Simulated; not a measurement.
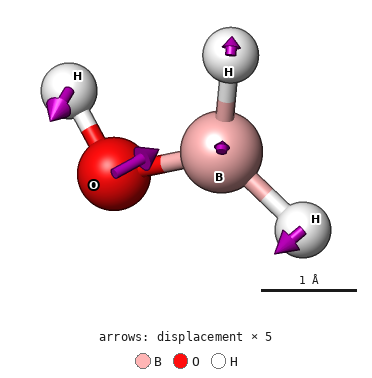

A relaxation of BH3O. The starting structure is drawn; purple arrows show the displacements, 5 times their true length. The two geometries are superimposed by the best rigid fit.

The picture is a ball-and-stick view, seen at a tilt.

The run prepares the start of a later molecular dynamics calculation, from a guessed geometry.

Level of theory: RKS PBE/def2-TZVP. Set-up: no spin polarisation; force threshold 0.02 eV/Å; at most 40 steps.

> Describe the change and its energy.

The O atom moves most after the best rigid fit: 0.13 Å. By element the largest moves are O 0.13 Å, H 0.11 Å, B 0.03 Å. Among the contacts that change: B–O 1.410 → 1.359 Å, H–O 1.010 → 0.973 Å, B–H 1.190 → 1.208 Å. Bond angles that change, for instance: O–B–H 120.0° → 116.3°, B–O–H 109.5° → 113.0°, H–B–H 120.0° → 123.0°. The energy falls by 3.40 kcal/mol in 4 accepted moves (5 points after the start). The largest force component goes from 1.7 to 0.0042 eV/Å. The line search rejected the trial step at point 1 of the run, counted from 0.

Cost: the PBE/def2-TZVP relaxation behind this (5 atoms in its input) needed 7.4 s on one thread of Arm Neoverse V1, with a peak memory of 0.1 GiB. The command was `dft run input.yaml --threads 1 --pin off --max-ram 2048MiB --backend cpu --events-out ev --progress --plain --runs-dir out`. The host was shared with other jobs. The program was a development build.
